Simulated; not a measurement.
# Atomic motion in the optical modes of Ge

A single layer of Ge with a hexagonal cell, 0.6 Å from its lowest to its highest nuclei, with a = 3.951 Å in the plane. Drawn are two of the zone-centre modes. The arrows give direction and relative size of each atom's displacement. Modes computed with LDA by linear response.

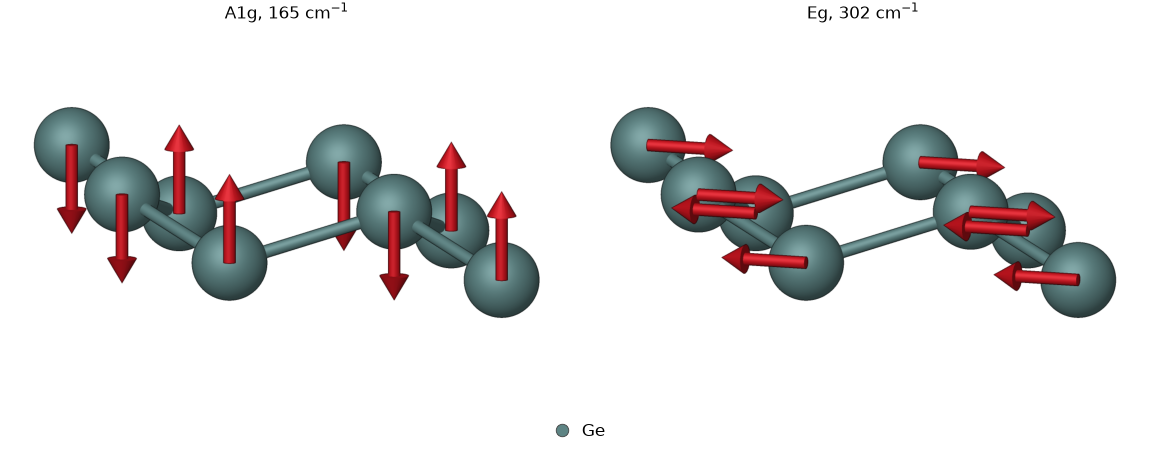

The A1g mode at 165 cm⁻¹. The Eg mode at 302 cm⁻¹ is twofold, so the motion can also point elsewhere.

Cost of the run (DFPT phonons, LDA, Ge, 2 atoms, k-mesh 12×12×1, cutoff 420 eV): 22 s of wall time on 8 threads of Arm Neoverse V1, shared host.
